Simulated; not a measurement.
## Run report: CH2NSi, single-point calculation

System: CH2NSi, multiplicity 2.
Method: HF/def2-TZVP, UHF.

The geometry was optimised with PBE0/def2-SVP.

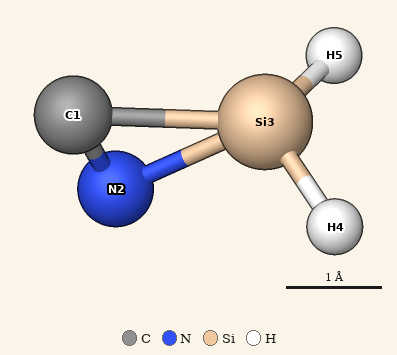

Figure 1. The input geometry (ball-and-stick view, seen at a tilt; atoms are numbered from 1 in the order of the input).

Key numbers:

```tsv
quantity	value
outcome	converged
total energy	−382.379787 hartree
basis functions	111
⟨S²⟩	0.770
SCF solution under orbital rotations	stable
hardware	1 thread of Arm Neoverse V2, 24 GiB of memory available, shared host
wall time	1.7 s
peak memory	0.17 GiB
```

The input:
```yaml
crystal:
  periodic: [false, false, false]
  atoms:
    - {symbol: C, position_ang: [0.509963, -1.027187, 0.363418]}
    - {symbol: N, position_ang: [-0.589031, -1.001964, -0.125036]}
    - {symbol: Si, position_ang: [-0.132103, 0.806216, -0.189002]}
    - {symbol: H, position_ang: [-0.082227, 1.216305, -1.613326]}
    - {symbol: H, position_ang: [-1.087701, 1.551030, 0.666246]}
basis:
  gaussian: {orbitals: def2-TZVP}
magnetization: {spin_polarized: true, initial_magnetization: 1}
hamiltonian: {xc: hf}
```

Launched with:
```bash
dft run input.yaml --threads 1 --pin off --max-ram 3480MiB --events-out events.jsonl --progress --plain --runs-dir runs
```

What the program printed:
```
Functional definition: HF
  name "HF"
  exchange = exact_x
  correlation = 0
811 factors; their error is unknown
mean field evaluation 1: about -10402.0938 eV, gradient 2.1e1 eV
mean field evaluation 2: about -10403.8141 eV, gradient 1.5e1 eV
mean field evaluation 4: about -10404.8419 eV, gradient 1.5e0 eV
mean field evaluation 8: about -10404.8883 eV, gradient 9.4e-2 eV
mean field evaluation 16: about -10393.2877 eV, gradient 2.7e1 eV
mean field evaluation 32: about -10405.0840 eV, gradient 6.3e-2 eV
mean field -10405.08408588 eV, -382.3797873369 hartree, gradient 1.9e-5 eV, S^2 0.769981; 0 other end points of the search recorded, 0 dependent functions left out
reference -10405.08408588 eV, -382.3797873369 hartree; 15, 14 occupied and 96, 97 virtual orbitals, 811 factors
Total energy: -10405.08408588 eV, -382.3797873369 hartree
```
